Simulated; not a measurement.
# TaSiF: what a guessed cell relaxes into, part 2 of 3

Aim: relax a trial structure of TaSiF and see where it ends.

DFT PBE, scalar-relativistic, plane waves, PAW. The steps go on from the part before.

## Step 4: A loose first relaxation

Input file input.yaml:

```yaml
crystal:
  lattice:
    - [4.08716853, 0.0, 0.0]
    - [0.0, 4.08716853, 0.0]
    - [0.0, 0.0, 2.90256947]
  atoms:
    - { symbol: Ta, position: [0.5, 0.5, 0.08773648] }
    - { symbol: Si, position: [0.0, 0.0, 0.11076258] }
    - { symbol: F, position: [0.5, 0.5, 0.60196513] }
basis:
  ecutwfc: 420
kpoints:
  mp_grid: { grid: [4, 4, 6] }
hamiltonian:
  xc: pbe
scf:
  occupations: { method: gaussian, width: 0.1 }
  lower_state_search: "off"
output:
  forces: true
  stress: true
  eigenvalues: true
relax:
  adjacent_minimum: "off"
  f_tol: 0.04
  max_steps: 70
  cell: { stress_tol: 0.4 }
```

Command:

```
$ dft run input.yaml --threads 1 --pin off --max-ram 2560MiB --backend cpu --events-out ev --progress --plain --runs-dir out
```

Log:

```text
Warning: RAYON_NUM_THREADS=1 ignored (pool sized by the plan → 1); use --threads N
Engine: dft, aarch64-unknown-linux-gnu
Pseudopotentials: kind: paw
Pseudopotential: Ta, paw, valence charge 13, recommended cutoff 420 eV (normal), Ta.paw
Pseudopotential: Si, paw, valence charge 4, recommended cutoff 420 eV (normal), Si.paw
Pseudopotential: F, paw, valence charge 7, recommended cutoff 420 eV (normal), F.paw
Functional definition: PBE
  parameter kappa = 0.804
  parameter beta = 0.06672455060314922
  exchange = pbe_x(kappa = kappa, mu = beta*pi^2/3)
  correlation = pbe_c(beta = beta)
Crystal: 3 atoms, lattice volume = 48.487 Å³
Basis set: ecut = 420 eV, 929 PW (Γ), exchange–correlation on 60×60×40 points (8 copies of the dense FFT grid, shifted against one another)
Bands: 16, of which v1, the nominal top of the filled ones, is band 12 counted from 1 (11 counted from 0)
Symmetry: 8 space group operations
Space group: P4mm (ITA 99), of the structure as read, at distance tolerance 3.6e-5 Å
k-points: 24 of 96 (time reversal used)
Non-local potential: Ta, projectors of the file, l = 0: 3, l = 1: 2, l = 2: 2, l = 3: 1
Non-local potential: Si, projectors of the file, l = 0: 2, l = 1: 2, l = 2: 2
Non-local potential: F, projectors of the file, l = 0: 2, l = 1: 2, l = 2: 1
PAW form: soft (Blöchl's): semilocal exchange-correlation on the pseudo side does not see the compensation charge
PAW one-centre angular grid: Ta, 590 points (default); XC on 64 Gauss nodes
PAW one-centre angular grid: Si, 110 points (default); XC on 64 Gauss nodes
PAW one-centre angular grid: F, 110 points (default); XC on 64 Gauss nodes
Initial density: superposition of atomic densities (neutral atoms: chi_scale 0, normalization atom), corrected by the library's trained network
Initial wavefunctions: pseudopotential atomic-orbital guess
Functional: x = pbe(κ = 0.804, μ = 0.2195149727645171), c = pbe(β = 0.06672455060314922)
SCF iter   1: F=—  HF=-11357.040401 eV  |F-HF|=—  |Δ(HF+E_count)|=         —  Δρ=2.85e-2  dr2=2.64e-1  ethr=1.77e-3  ⟨swp⟩=5.5  Hψ=2049  notcnv=0
preconditioner: auto → Kerker (q_TF=auto, 2.427 Å⁻¹)  [metal: Δε(μ)=0.025 eV  Ē_g=10.050 eV  σ=0.100 eV  W_gap=0.14  n_scr=10 (ndim 8)  ℏωp=20.0 eV  f_vac=0.000  D(μ)=2.19/eV (n_scr^D=18)]
SCF iter   2: F=—  HF=-11356.987081 eV  |F-HF|=—  |Δ(HF+E_count)|=   5.33e-2  Δρ=1.59e-2  dr2=9.43e-2  ethr=1.10e-3  ⟨swp⟩=2.0  Hψ=632  notcnv=0
SCF iter   3: F=—  HF=-11356.960406 eV  |F-HF|=—  |Δ(HF+E_count)|=   2.67e-2  Δρ=3.33e-3  dr2=7.34e-3  ethr=3.93e-4  ⟨swp⟩=2.4  Hψ=636  notcnv=0
SCF iter   4: F=—  HF=-11356.959129 eV  |F-HF|=—  |Δ(HF+E_count)|=   1.28e-3  Δρ=1.47e-3  dr2=1.03e-3  ethr=3.06e-5  ⟨swp⟩=2.4  Hψ=607  notcnv=0
SCF iter   5: F=—  HF=-11356.959048 eV  |F-HF|=—  |Δ(HF+E_count)|=   8.04e-5  Δρ=6.41e-4  dr2=1.10e-4  ethr=4.27e-6  ⟨swp⟩=2.1  Hψ=563  notcnv=0
SCF iter   6: F=—  HF=-11356.959031 eV  |F-HF|=—  |Δ(HF+E_count)|=   1.69e-5  Δρ=1.11e-4  dr2=6.72e-6  ethr=4.58e-7  ⟨swp⟩=2.1  Hψ=553  notcnv=0
SCF iter   7: F=—  HF=-11356.960100 eV  |F-HF|=—  |Δ(HF+E_count)|=   1.07e-3  Δρ=4.19e-5  dr2=5.03e-7  ethr=2.80e-8  ⟨swp⟩=2.1  Hψ=654  notcnv=0
SCF iter   8: F=-11356.960100 eV  HF=-11356.960100 eV  |F-HF|=1.76e-9  |Δ(HF+E_count)|=   8.35e-9  Δρ=9.18e-6  dr2=1.95e-8  ethr=4.17e-10  ⟨swp⟩=6.5  Hψ=1836  notcnv=0
SCF 1 converged in 8 iterations: F = -11356.960100 eV  dr2 = 1.95e-8
relax step   1: F+E_penalty+E_count = -11356.96009953 eV  Δ(F+E_penalty+E_count) = +0.000e0 eV  max|allowed force component| = 1.469e1 eV/Å  Δτ_max = 0.0000 Å  P = +157.322 GPa  Ω = 48.487 Å³  (8 SCF iters, dr2 threshold 1.00e-7 eV, accepted)
Crystal: 3 atoms, lattice volume = 50.625 Å³
Basis set: ecut = 420 eV, 979 PW (Γ), exchange–correlation on 60×60×40 points (8 copies of the dense FFT grid, shifted against one another)
Initial density: handed on by an earlier stage of this run
Initial wavefunctions: those handed on with the density
iter 1 solved again at ethr=4.54e-4 eV; its pass at ethr=3.10e-3 eV (dr2=1.09e-1 eV) is discarded
SCF iter   1: F=—  HF=-11363.567972 eV  |F-HF|=—  |Δ(HF+E_count)|=         —  Δρ=2.37e-2  dr2=1.07e-1  ethr=4.54e-4  ⟨swp⟩=1.0  Hψ=2545  notcnv=0
preconditioner: auto → Kerker (q_TF=auto, 2.409 Å⁻¹)  [metal: Δε(μ)=0.088 eV  Ē_g=9.629 eV  σ=0.100 eV  W_gap=0.42  n_scr=10 (ndim 8)  ℏωp=19.5 eV  f_vac=0.000  D(μ)=1.70/eV (n_scr^D=10)]
SCF iter   2: F=—  HF=-11363.535231 eV  |F-HF|=—  |Δ(HF+E_count)|=   3.27e-2  Δρ=8.77e-3  dr2=1.78e-2  ethr=4.47e-4  ⟨swp⟩=2.0  Hψ=642  notcnv=0
SCF iter   3: F=—  HF=-11363.530661 eV  |F-HF|=—  |Δ(HF+E_count)|=   4.57e-3  Δρ=1.84e-3  dr2=2.37e-3  ethr=7.40e-5  ⟨swp⟩=2.2  Hψ=748  notcnv=0
SCF iter   4: F=—  HF=-11363.530239 eV  |F-HF|=—  |Δ(HF+E_count)|=   4.22e-4  Δρ=4.14e-4  dr2=1.58e-4  ethr=9.90e-6  ⟨swp⟩=2.5  Hψ=634  notcnv=0
SCF iter   5: F=—  HF=-11363.531574 eV  |F-HF|=—  |Δ(HF+E_count)|=   1.34e-3  Δρ=8.42e-5  dr2=1.89e-6  ethr=6.59e-7  ⟨swp⟩=2.4  Hψ=610  notcnv=0
SCF iter   6: F=-11363.531575 eV  HF=-11363.531575 eV  |F-HF|=3.96e-9  |Δ(HF+E_count)|=   1.02e-6  Δρ=1.46e-5  dr2=1.07e-7  ethr=1.25e-9  ⟨swp⟩=7.0  Hψ=1918  notcnv=0
SCF 2 converged in 6 iterations: F = -11363.531575 eV  dr2 = 1.07e-7
relax step   2: F+E_penalty+E_count = -11363.53157486 eV  Δ(F+E_penalty+E_count) = -6.571e0 eV  max|allowed force component| = 1.680e0 eV/Å  Δτ_max = 0.0177 Å  P = +104.434 GPa  Ω = 50.625 Å³  energy of the carried Pulay correction = -3.134e-3 eV  (6 SCF iters, dr2 threshold 3.00e-7 eV, accepted)
Crystal: 3 atoms, lattice volume = 52.451 Å³
Basis set: ecut = 420 eV, 1035 PW (Γ), exchange–correlation on 60×60×40 points (8 copies of the dense FFT grid, shifted against one another)
iter 1 solved again at ethr=2.83e-4 eV; its pass at ethr=3.10e-3 eV (dr2=6.79e-2 eV) is discarded
SCF iter   1: F=—  HF=-11367.899560 eV  |F-HF|=—  |Δ(HF+E_count)|=         —  Δρ=1.77e-2  dr2=6.63e-2  ethr=2.83e-4  ⟨swp⟩=1.0  Hψ=2556  notcnv=0
preconditioner: auto → Kerker (q_TF=auto, 2.395 Å⁻¹)  [metal: Δε(μ)=0.017 eV  Ē_g=9.256 eV  σ=0.100 eV  W_gap=0.10  n_scr=10 (ndim 8)  ℏωp=19.2 eV  f_vac=0.000  D(μ)=2.16/eV (n_scr^D=18)]
SCF iter   2: F=—  HF=-11367.880395 eV  |F-HF|=—  |Δ(HF+E_count)|=   1.92e-2  Δρ=5.61e-3  dr2=9.38e-3  ethr=2.76e-4  ⟨swp⟩=2.0  Hψ=639  notcnv=0
SCF iter   3: F=—  HF=-11367.878320 eV  |F-HF|=—  |Δ(HF+E_count)|=   2.07e-3  Δρ=2.05e-3  dr2=2.33e-3  ethr=3.91e-5  ⟨swp⟩=2.4  Hψ=730  notcnv=0
SCF iter   4: F=—  HF=-11367.877773 eV  |F-HF|=—  |Δ(HF+E_count)|=   5.48e-4  Δρ=5.09e-4  dr2=1.81e-4  ethr=9.70e-6  ⟨swp⟩=2.5  Hψ=620  notcnv=0
SCF iter   5: F=—  HF=-11367.879292 eV  |F-HF|=—  |Δ(HF+E_count)|=   1.52e-3  Δρ=1.73e-4  dr2=1.56e-5  ethr=7.56e-7  ⟨swp⟩=2.2  Hψ=639  notcnv=0
SCF iter   6: F=—  HF=-11367.879295 eV  |F-HF|=—  |Δ(HF+E_count)|=   3.28e-6  Δρ=2.68e-5  dr2=3.54e-7  ethr=6.48e-8  ⟨swp⟩=2.3  Hψ=517  notcnv=0
SCF iter   7: F=-11367.879296 eV  HF=-11367.879296 eV  |F-HF|=1.42e-8  |Δ(HF+E_count)|=   2.34e-7  Δρ=5.39e-6  dr2=1.26e-8  ethr=1.25e-9  ⟨swp⟩=5.6  Hψ=1708  notcnv=0
SCF 3 converged in 7 iterations: F = -11367.879296 eV  dr2 = 1.26e-8
relax step   3: F+E_penalty+E_count = -11367.87929574 eV  Δ(F+E_penalty+E_count) = -4.348e0 eV  max|allowed force component| = 7.864e-1 eV/Å  Δτ_max = 0.0057 Å  P = +67.913 GPa  Ω = 52.451 Å³  energy of the carried Pulay correction = -5.708e-3 eV  (7 SCF iters, dr2 threshold 3.00e-7 eV, accepted)
[... from here on, the SCF cycles and remarks between the steps are left out ...]
relax step   4: F+E_penalty+E_count = -11371.00459591 eV  Δ(F+E_penalty+E_count) = -3.125e0 eV  max|allowed force component| = 6.956e-1 eV/Å  Δτ_max = 0.0110 Å  P = +42.840 GPa  Ω = 53.105 Å³  energy of the carried Pulay correction = -6.606e-3 eV  (6 SCF iters, dr2 threshold 3.00e-7 eV, accepted)
relax step   5: F+E_penalty+E_count = -11373.04814633 eV  Δ(F+E_penalty+E_count) = -2.044e0 eV  max|allowed force component| = 4.364e-1 eV/Å  Δτ_max = 0.0022 Å  P = +23.835 GPa  Ω = 53.929 Å³  energy of the carried Pulay correction = -7.723e-3 eV  (7 SCF iters, dr2 threshold 3.00e-7 eV, accepted)
relax step   6: F+E_penalty+E_count = -11374.53783670 eV  Δ(F+E_penalty+E_count) = -1.490e0 eV  max|allowed force component| = 2.166e-1 eV/Å  Δτ_max = 0.0035 Å  P = +12.085 GPa  Ω = 53.435 Å³  energy of the carried Pulay correction = -7.055e-3 eV  (7 SCF iters, dr2 threshold 3.00e-7 eV, accepted)
relax step   7: F+E_penalty+E_count = -11375.55112547 eV  Δ(F+E_penalty+E_count) = -1.013e0 eV  max|allowed force component| = 7.315e-2 eV/Å  Δτ_max = 0.0070 Å  P = +7.658 GPa  Ω = 51.358 Å³  energy of the carried Pulay correction = -4.179e-3 eV  (8 SCF iters, dr2 threshold 3.00e-7 eV, accepted)
relax step   8: F+E_penalty+E_count = -11375.94462737 eV  Δ(F+E_penalty+E_count) = -3.935e-1 eV  max|allowed force component| = 1.567e-2 eV/Å  Δτ_max = 0.0028 Å  P = +1.377 GPa  Ω = 51.447 Å³  energy of the carried Pulay correction = -4.305e-3 eV  (7 SCF iters, dr2 threshold 3.00e-7 eV, accepted)
relax step   9: F+E_penalty+E_count = -11376.00801378 eV  Δ(F+E_penalty+E_count) = -6.339e-2 eV  max|allowed force component| = 2.594e-3 eV/Å  Δτ_max = 0.0020 Å  P = -0.672 GPa  Ω = 51.152 Å³  energy of the carried Pulay correction = -3.888e-3 eV  (6 SCF iters, dr2 threshold 3.00e-7 eV, accepted)
relax step  10: F+E_penalty+E_count = -11376.00896085 eV  Δ(F+E_penalty+E_count) = -9.471e-4 eV  max|allowed force component| = 1.158e-3 eV/Å  Δτ_max = 0.0002 Å  P = +0.097 GPa  Ω = 50.980 Å³  energy of the carried Pulay correction = -3.642e-3 eV  (5 SCF iters, dr2 threshold 3.00e-7 eV, accepted)
relax step  11: F+E_penalty+E_count = -11376.40926069 eV  Δ(F+E_penalty+E_count) = -4.003e-1 eV  max|allowed force component| = 1.081e-3 eV/Å  Δτ_max = 0.0000 Å  P = +6.220 GPa  Ω = 50.980 Å³  stress off target by 1.61e1 GPa  SCF on the basis re-selected at this cell (its energy is not comparable with the rows above)  (8 SCF iters)
relax step  12: F+E_penalty+E_count = -11376.49025728 eV  Δ(F+E_penalty+E_count) = -8.100e-2 eV  max|allowed force component| = 7.536e-3 eV/Å  Δτ_max = 0.0002 Å  P = +2.288 GPa  Ω = 52.201 Å³  energy of the carried Pulay correction = -1.764e-3 eV  (7 SCF iters, dr2 threshold 3.00e-7 eV, accepted)
relax step  13: F+E_penalty+E_count = -11376.50161214 eV  Δ(F+E_penalty+E_count) = -1.135e-2 eV  max|allowed force component| = 2.381e-3 eV/Å  Δτ_max = 0.0003 Å  P = -0.394 GPa  Ω = 53.233 Å³  energy of the carried Pulay correction = -3.669e-3 eV  (7 SCF iters, dr2 threshold 3.00e-7 eV, accepted)
relax step  14: F+E_penalty+E_count = -11376.50227419 eV  Δ(F+E_penalty+E_count) = -6.620e-4 eV  max|allowed force component| = 5.570e-5 eV/Å  Δτ_max = 0.0001 Å  P = +0.026 GPa  Ω = 53.060 Å³  energy of the carried Pulay correction = -3.315e-3 eV  (5 SCF iters, dr2 threshold 3.00e-7 eV, accepted)
Basis set: ecut = 420 eV, 1025 PW (Γ), exchange–correlation on 48×48×60 points (8 copies of the dense FFT grid, shifted against one another)
iter 1 solved again at ethr=7.66e-8 eV; its pass at ethr=3.10e-3 eV (dr2=1.84e-5 eV) is discarded
SCF iter   1: F=—  HF=-11376.506331 eV  |F-HF|=—  |Δ(HF+E_count)|=         —  Δρ=4.45e-4  dr2=1.14e-5  ethr=7.66e-8  ⟨swp⟩=3.2  Hψ=3106  notcnv=0
preconditioner: auto → Kerker (q_TF=auto, 2.390 Å⁻¹)  [metal: Δε(μ)=0.009 eV  Ē_g=7.482 eV  σ=0.100 eV  W_gap=0.05  n_scr=14 (ndim 8)  ℏωp=19.1 eV  f_vac=0.005  D(μ)=1.55/eV (n_scr^D=6)]
SCF iter   2: F=—  HF=-11376.506626 eV  |F-HF|=—  |Δ(HF+E_count)|=   2.95e-4  Δρ=2.15e-4  dr2=3.26e-6  ethr=4.76e-8  ⟨swp⟩=2.0  Hψ=635  notcnv=0
SCF iter   3: F=—  HF=-11376.506722 eV  |F-HF|=—  |Δ(HF+E_count)|=   9.64e-5  Δρ=9.65e-5  dr2=5.43e-7  ethr=1.36e-8  ⟨swp⟩=2.0  Hψ=414  notcnv=0
SCF iter   4: F=—  HF=-11376.506746 eV  |F-HF|=—  |Δ(HF+E_count)|=   2.35e-5  Δρ=3.97e-6  dr2=1.15e-8  ethr=2.26e-9  ⟨swp⟩=2.0  Hψ=555  notcnv=0
SCF iter   5: F=—  HF=-11376.506746 eV  |F-HF|=—  |Δ(HF+E_count)|=   2.35e-8  Δρ=1.59e-6  dr2=2.70e-9  ethr=8.00e-12  ⟨swp⟩=4.9  Hψ=1350  notcnv=0
SCF iter   6: F=-11376.506746 eV  HF=-11376.506746 eV  |F-HF|=3.64e-12  |Δ(HF+E_count)|=  4.27e-10  Δρ=5.21e-7  dr2=2.42e-10  ethr=8.00e-12  ⟨swp⟩=4.1  Hψ=1231  notcnv=0
SCF 15 converged in 6 iterations: F = -11376.506746 eV  dr2 = 2.42e-10
relax step  15: F+E_penalty+E_count = -11376.50674574 eV  Δ(F+E_penalty+E_count) = -4.472e-3 eV  max|allowed force component| = 1.016e-4 eV/Å  Δτ_max = 0.0000 Å  P = +0.089 GPa  Ω = 53.060 Å³  stress off target by 2.78e-1 GPa  SCF on the basis re-selected at this cell (its energy is not comparable with the rows above)  (6 SCF iters)
basis re-selected at this cell: Δ(F+E_penalty+E_count) = -4.472e-3 eV, ΔP = +0.063 GPa vs the last step (what re-selecting the basis moved, of the pressure what is left beyond the Pulay correction that the steps carried, after the strain that the cell walked since its last selection, with what the two solves' SCF thresholds leave and, on support functions, any second-order correction that the steps lacked; it is no measure of the basis error at this ecutwfc). The dense FFT grid was sized anew with the basis: this SCF ran on 24×24×30 points, the steps before it on 24×24×27, so part of this shift can come from that change (see relax.cell in the input reference). This SCF's stress stands 2.78e-1 GPa from its target on what of the cell is left free (relax.cell.stress_tol is 4.00e-1 GPa) and its largest allowed force component is 1.02e-4 eV/Å (relax.f_tol is 4.00e-2 eV/Å): within both
SCF converged after 6 iterations
Free energy (F): -11376.506746 eV
Harris-Foulkes:  -11376.506746 eV  (|F-HF|=3.64e-12)
Internal energy: -11376.499012 eV  (E = F + TS)
E sigma→0 (E₀):  -11376.502879 eV
Entropy (-TS):   -0.007734 eV (-2.578 meV/atom)
Fermi energy:    9.470124 eV
--- Per-component energies (eV) ---
  E_band       = -245.844598
  E_kinetic    = 610.014730
  E_local      = -1705.992076  (includes V_loc(G=0)·N_el)
  E_nonlocal   = 114.401133
  E_hartree    = 633.910058
  E_xc         = -351.783119
  E_vxc        = -350.783352  (∫ρ·V_xc dr)
  E_paw        = -9109.757972  (= ΣΔE_a)
  E_vpaw       = -181.307140  (= ΣTr[D̂ρ^β])
  E_aug_tail   = 0.002263  (compensation charges beyond the density's cutoff)
  E_ewald      = -1567.294027
  E_smearing   = -0.007734  (= −TS)
  E_closure    = 0.000000  (closes the sum)
  Σ components = -11376.506746   (vs F -11376.506746, Δ=0.00e0)
--- Forces (eV/Å), atoms counted from 1 ---
  atom   1  Ta    -0.00000000    -0.00000000     0.00010284
  atom   2  Si     0.00000000     0.00000000    -0.00006009
  atom   3  F      0.00000000     0.00000000    -0.00003898
  max |Σ_I F_I| component: 3.76e-6 eV/Å
--- Stress (GPa, compression-positive) ---
       -0.004595       0.000000      -0.000000
        0.000000      -0.004595      -0.000000
       -0.000000      -0.000000       0.277556
  P = ⅓ Tr σ = 0.0895 GPa (0.895 kbar)
--- Band table (eV; the first three rows and the last of 24) ---
  k-point 0: bands = ["-59.4058", "-26.2096", "-25.7405", "-25.7405", "-16.0694", "-0.1129", "2.2222", "3.2737", "3.2737", "6.9687", "9.4417", "10.0106", "10.1842", "10.1842", "11.1775", "11.1775"]
  k-point 1: bands = ["-59.4056", "-26.2437", "-25.7400", "-25.7400", "-15.9224", "-0.1048", "1.6969", "3.1663", "3.1663", "6.9987", "9.0177", "9.4503", "10.4402", "10.4402", "11.2081", "11.2081"]
  k-point 2: bands = ["-59.4054", "-26.3102", "-25.7389", "-25.7389", "-15.6190", "-0.2436", "0.9427", "2.9667", "2.9667", "7.0601", "7.9430", "9.4677", "10.9517", "10.9517", "11.2730", "11.2730"]
  k-point 23: bands = ["-59.4008", "-26.3266", "-25.8204", "-25.8204", "-15.4213", "0.2077", "1.9562", "2.3691", "2.3691", "7.7016", "7.7016", "9.5736", "10.1050", "10.1050", "10.9575", "12.0274"]
--- Relaxed structure (13 steps of the walk, 13 accepted, 2 SCFs on fresh bases) ---
  F+E_penalty+E_count = -11376.50674574 eV   max|allowed force component| = 1.016e-4 eV/Å   (the final SCF, on the basis selected at the relaxed cell)
  cell:  # Å, volume = 53.0598 Å³
    - [3.57848543797724, -2.1586743273015905e-33, -1.705437041784167e-32]
    - [-2.1586743273015905e-33, 3.57848543797724, 0.0]
    - [-1.2111439629062317e-32, 0.0, 4.143498878477309]
  atoms:
    - { symbol: Ta, position: [0.5, 0.5, 0.10015193268351152] }
    - { symbol: Si, position: [-5.669290236830267e-35, 0.0, 0.10015823184571455] }
    - { symbol: F, position: [0.5, 0.5, 0.6001540254707737] }
```

Run time: 61 s. Hardware: 1 thread of Arm Neoverse N1, shared host; peak memory 0.33 GiB.

Step by step:

| step | energy from step 1 (eV/cell) | largest force component (eV/Å) | pressure (GPa) | volume (Å³) |
| --- | --- | --- | --- | --- |
| 1 | 0.0000 | 14.6881 | 157.32 | 48.49 |
| 2 | -6.5715 | 1.6798 | 104.43 | 50.62 |
| 3 | -10.9192 | 0.7864 | 67.91 | 52.45 |
| 4 | -14.0445 | 0.6956 | 42.84 | 53.10 |
| 5 | -16.0880 | 0.4364 | 23.83 | 53.93 |
| 6 | -17.5777 | 0.2166 | 12.08 | 53.43 |
| 7 | -18.5910 | 0.0731 | 7.66 | 51.36 |
| 8 | -18.9845 | 0.0157 | 1.38 | 51.45 |
| 9 | -19.0479 | 0.0026 | -0.67 | 51.15 |
| 10 | -19.0489 | 0.0012 | 0.10 | 50.98 |
| 11 | -19.4492 | 0.0011 | 6.22 | 50.98 |
| 12 | -19.5302 | 0.0075 | 2.29 | 52.20 |
| 13 | -19.5415 | 0.0024 | -0.39 | 53.23 |
| 14 | -19.5422 | 0.0001 | 0.03 | 53.06 |
| 15 | -19.5466 | 0.0001 | 0.09 | 53.06 |

Step 1 is the start. Steps 11, 15 each repeat the geometry before them on a plane-wave basis chosen anew, so the energy can jump there without any move.

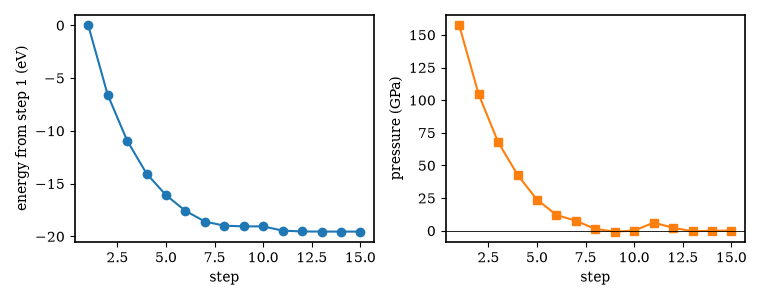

Energy and pressure along the relaxation.

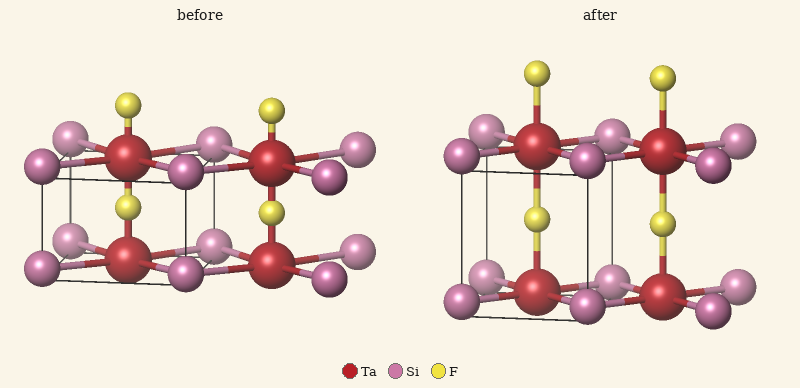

The structure before (left) and after (right) the relaxation, drawn at the same scale.

|  | before | after | change |
| --- | --- | --- | --- |
| a (Å) | 4.087 | 3.578 | -12.4 % |
| b (Å) | 4.087 | 3.578 | -12.4 % |
| c (Å) | 2.903 | 4.143 | +42.8 % |
| volume (Å³/atom) | 16.16 | 17.69 | +9.4 % |
| shortest distance (Å) | 1.410 | 2.072 | +46.9 % |
| space group (0.01 Å) | P4mm | P4/mmm | changed |

## Step 5: Coarse relaxation, continued

The end of the coarse run is made exact in the group found at a tolerance of 0.06 Å and reduced to its primitive cell.

Input file input.yaml:

```yaml
crystal:
  lattice:
    - [3.578485438, 0.0, 0.0]
    - [0.0, 3.578485438, 0.0]
    - [0.0, 0.0, 4.1434988785]
  atoms:
    - { symbol: Ta, position: [0.5, 0.5, 0.0] }
    - { symbol: Si, position: [0.0, 0.0, 0.0] }
    - { symbol: F, position: [0.5, 0.5, 0.5] }
basis:
  ecutwfc: 420
kpoints:
  mp_grid: { grid: [6, 6, 4] }
hamiltonian:
  xc: pbe
scf:
  occupations: { method: gaussian, width: 0.1 }
  lower_state_search: "off"
output:
  forces: true
  stress: true
  eigenvalues: true
relax:
  adjacent_minimum: "off"
  f_tol: 0.04
  max_steps: 70
  cell: { stress_tol: 0.4 }
```

Command:

```
$ dft run input.yaml --threads 1 --pin off --max-ram 2560MiB --backend cpu --events-out ev --progress --plain --runs-dir out
```

Log, cut to the lines that bear on the results:

```text
Warning: RAYON_NUM_THREADS=1 ignored (pool sized by the plan → 1); use --threads N
[...]
Pseudopotentials: kind: paw
Pseudopotential: Ta, paw, valence charge 13, recommended cutoff 420 eV (normal), Ta.paw
Pseudopotential: Si, paw, valence charge 4, recommended cutoff 420 eV (normal), Si.paw
Pseudopotential: F, paw, valence charge 7, recommended cutoff 420 eV (normal), F.paw
Functional definition: PBE
[...]
Crystal: 3 atoms, lattice volume = 53.060 Å³
[...]
--- Relaxed structure (1 steps of the walk, 1 accepted, 1 SCFs on fresh bases) ---
  F+E_penalty+E_count = -11376.58821552 eV   max|allowed force component| = 2.038e-30 eV/Å   (the final SCF, on the basis selected at the relaxed cell)
  cell:  # Å, volume = 53.0598 Å³
    - [3.578485438, 0.0, 0.0]
    - [0.0, 3.578485438, 0.0]
    - [0.0, 0.0, 4.1434988785]
  atoms:
    - { symbol: Ta, position: [0.5, 0.5, 0.0] }
    - { symbol: Si, position: [0.0, 0.0, 0.0] }
    - { symbol: F, position: [0.5, 0.5, 0.5] }
```

It took 5.9 s on 1 thread of Arm Neoverse N1, shared host; peak memory 0.32 GiB.

Relaxation path:

| step | E - E(step 1) (eV/cell) | largest force component (eV/Å) | pressure (GPa) | volume (Å³) |
| --- | --- | --- | --- | --- |
| 1 | 0.0000 | 0.0000 | -0.24 | 53.06 |
| 2 | 0.0000 | 0.0000 | -0.24 | 53.06 |

Step 1 is the start. Step 2 repeats the geometry before it on a plane-wave basis chosen anew for that cell, so its energy need not be comparable with the rows above.

|  | before | after | change |
| --- | --- | --- | --- |
| a (Å) | 3.578 | 3.578 | 0.0 % |
| b (Å) | 3.578 | 3.578 | 0.0 % |
| c (Å) | 4.143 | 4.143 | 0.0 % |
| volume (Å³/atom) | 17.69 | 17.69 | 0.0 % |
| shortest distance (Å) | 2.072 | 2.072 | 0.0 % |
| space group (0.01 Å) | P4/mmm | P4/mmm | same |

The run keeps the 16 symmetry operations of the start, so it could not have lowered the symmetry.

(Continued in part 3 of 3.)
